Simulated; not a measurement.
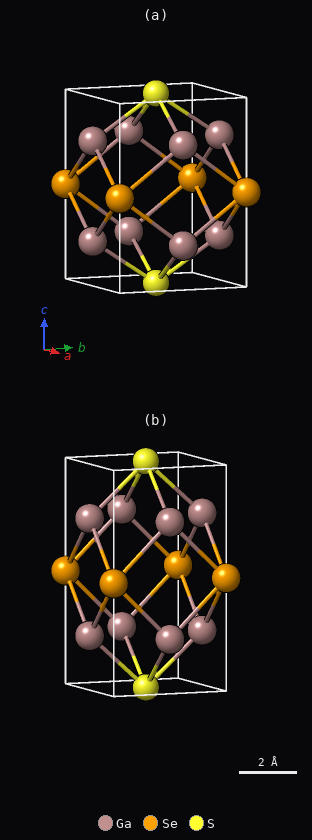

The structure of solid Ga₄SeS (a generated structure, set up in P4/mmm) before (top) and after (bottom) a relaxation, at one scale.

Style: ball-and-stick. Shown: the cell of the calculation, slightly off an axis.

Computed with an electronic-structure code, DFT PBE, scalar-relativistic, plane waves, PAW.

The input:
```yaml
crystal:
  lattice:
    - [4.8467847672, 0.0, 0.0]
    - [0.0, 4.8467847672, 0.0]
    - [0.0, 0.0, 6.7079316304]
  atoms:
    - { symbol: Ga, position: [0.0, 0.5, 0.2348930886] }
    - { symbol: Ga, position: [0.5, 0.0, 0.2348930886] }
    - { symbol: Ga, position: [0.0, 0.5, 0.7651069114] }
    - { symbol: Ga, position: [0.5, 0.0, 0.7651069114] }
    - { symbol: Se, position: [0.0, 0.0, 0.5] }
    - { symbol: S, position: [0.5, 0.5, 0.0] }
basis:
  ecutwfc: 420
kpoints:
  mp_grid: { grid: [8, 8, 6] }
hamiltonian:
  xc: pbe
scf:
  occupations: { method: gaussian, width: 0.1 }
output:
  forces: true
  stress: true
  eigenvalues: true
  write_density: true
  write_potential: true
  elf: true
  volumetric_format: npy
relax:
  adjacent_minimum: "off"
  f_tol: 0.01
  max_steps: 80
  cell: { stress_tol: 0.05 }
```

Run as
```bash
dft run input.yaml --threads 1 --pin off --max-ram 2560MiB --backend cpu --events-out ev --progress --plain --runs-dir out
```

### What changed between the two?

The largest moves relative to the cell, 0.047 Å, are those of Ga1, Ga2, Ga3 and Ga4. Ga3 goes along −c. Se and S stay in place. The drawn cell changes as follows: a = b 4.847 → 4.303 Å (−11.2 %), c 6.708 → 8.005 Å (+19.3 %); the volume changes by −5.9 %. Among the contacts that change: Ga1–Se5 3.006 → 2.989 Å. Among the angles between lasting bonds that change: Se5–Ga1–Se5 107.5° → 92.1°. The space group stays P4/mmm (No. 123). After 12 accepted moves (17 points after the start) the energy has fallen by 23.3 meV per cell of the calculation. Largest force component: 0.013 eV/Å at the start, 0.0034 eV/Å at the end. The pressure goes from −0.04 to 0.01 GPa. The line search rejected the trial steps at points 12, 13 of the run, counted from 0. The SCF was repeated 3 times at an unchanged geometry on a basis and grid sized afresh for the cell, which shifted the energy by 0.8 meV per cell of the calculation at most. The run took 2.7 min on 1 thread of AMD EPYC 9R45 96-Core Processor (Zen 5), with other jobs on the host, peak memory 0.7 GiB.
